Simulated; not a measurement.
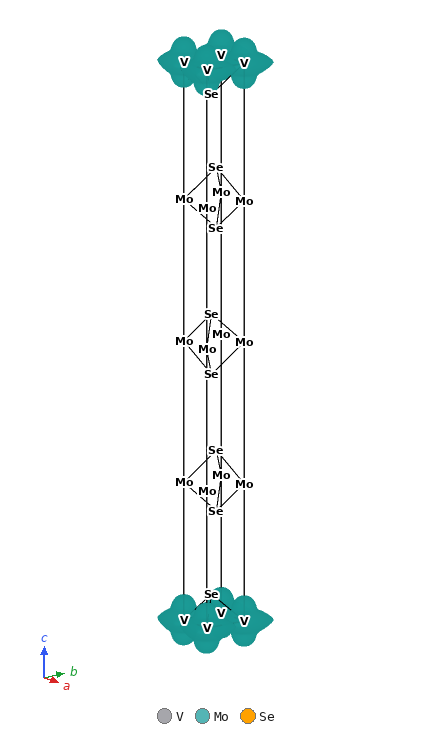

The picture shows: VMo3Se8. Isosurface of the magnetisation density (up minus down) at +0.03 e/Å³ (teal), seen slightly off an axis. Sticks mark near contacts.

Space group P-6m2; a structure generated by program, which may or may not match a known phase; spin-polarised.

Method: DFT PBE, scalar-relativistic, plane waves, PAW.

In a PAW calculation such maps are meaningful between the atoms, not at the nuclei.

Describe the spin distribution.

The largest spin moments sit on V: +0.9 μB in one cell of 12 atoms, with smaller moments on other sites: Se (up to −0.05 μB): parallel main moments, as they must be, since the calculation's own cell holds one magnetic site. The cell of the calculation (12 atoms) carries 1.0 μB of net spin moment.

Run time: the PBE cell relaxation behind this (12 atoms in its input) took 4.2 min on 4 threads of Arm Neoverse V2, with a peak memory of 2.1 GiB. The host was shared with other jobs. The program was a development build.
